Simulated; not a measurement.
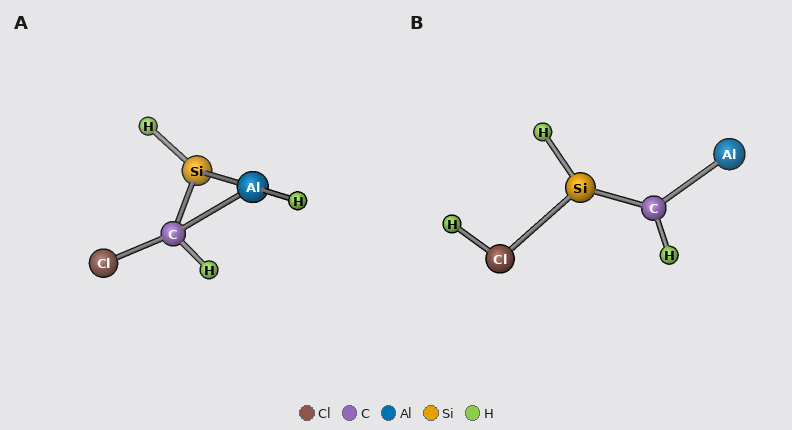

2 stationary structures of one formula. The species has charge +1 and is a spin singlet. Geometries: PBE0-D4/def2-TZVP. Electronic energies: PBE0-D4/def2-TZVP, without zero-point energy. No frequency run is at hand to confirm each as a minimum. Each is one conformer, not always the lowest.

### Which structure is the most stable?

A is lowest (C1); B lies 38.2 kJ/mol above it (Cs).

Give E(B) − E(A) in kJ/mol at these levels too: ωB97M-V/def2-TZVPP; RHF-CCSD(T) (frozen core)/def2-TZVPP; PBE-D4/def2-TZVPP; r2SCAN-D4/def2-TZVPP; PBE0-D4/def2-TZVP; PBE0-D4/def2-TZVPP; B3LYP-D4/def2-TZVPP.

```tsv
level	E(B) − E(A) (kJ/mol)
ωB97M-V/def2-TZVPP	+16.1
RHF-CCSD(T) (frozen core)/def2-TZVPP	+17.4
PBE-D4/def2-TZVPP	+26.5
r2SCAN-D4/def2-TZVPP	+40.5
PBE0-D4/def2-TZVP	+38.2
PBE0-D4/def2-TZVPP	+35.9
B3LYP-D4/def2-TZVPP	+12.3
```

Time and hardware: 14 timed runs behind this (inputs of 7 atoms) needed 2 to 69 s of wall time each (median 4.3 s), on 2 threads of Arm Neoverse V2. The hosts were shared with other jobs. The program was a development build.
